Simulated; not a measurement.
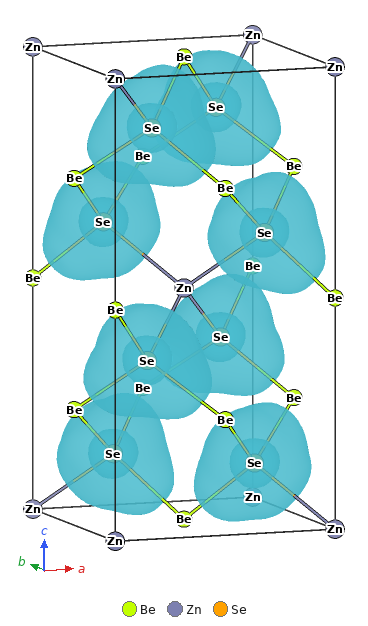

Figure 1: Be3ZnSe4. Isosurface of the electron localisation function at 0.65 (cyan), seen slightly off an axis. Only the valence region is drawn (cores and ρ < 0.01 e/Å³ removed). Sticks mark near contacts.

Space group I-42m; a structure generated by program, which may or may not match a known phase.

Computed with DFT PBE, scalar-relativistic, plane waves, PAW.

Core electrons are frozen (PAW), and the valence fields are smoothed inside the atomic spheres.

Question: Describe the localisation domains.

Answer: The ELF exceeds this value in eight regions wrapped around Se (the valence shell of each), counted in one cell of 16 atoms. Regions shared between cells count once.

Values along some short contacts:
Be–Se (2.24 Å): the ELF peaks at about 0.90 between the atoms (a polar covalent bond). Zn–Se (2.44 Å): the ELF is about 0.60 at the midpoint.

Cost: the PBE single point behind this (8 atoms in its input) took 4.8 min of wall time on one thread of Arm Neoverse V1, with a peak memory of 0.86 GiB. The host was shared, and the program was a development build.
